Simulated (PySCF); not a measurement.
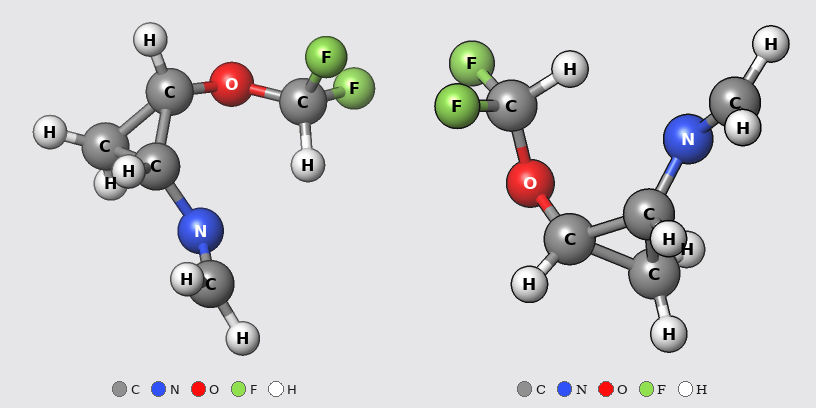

The same structure drawn twice, from different directions.

Geometry: a frame of a GFN2-xTB molecular-dynamics simulation, not a minimum.

Description:

It has 16 atoms: 5 carbon, 7 hydrogen, 2 fluorine, 1 nitrogen and 1 oxygen (C₅H₇F₂NO). As SMILES it reads `C=N[C@@H]1C[C@@H]1OC(F)F`. Independent rings (smallest set): 1 of 3 members. Among its groups: ether, imine, C–F bond. Coordination, clear cases only: 1 C trigonal planar; 1 N bent; 1 O bent; 1 C tetrahedral.

Time and hardware: the PBE0/pcSseg-1 NMR shielding run behind this (16 atoms in its input) took 87 s of wall time on one thread (processor not recorded).
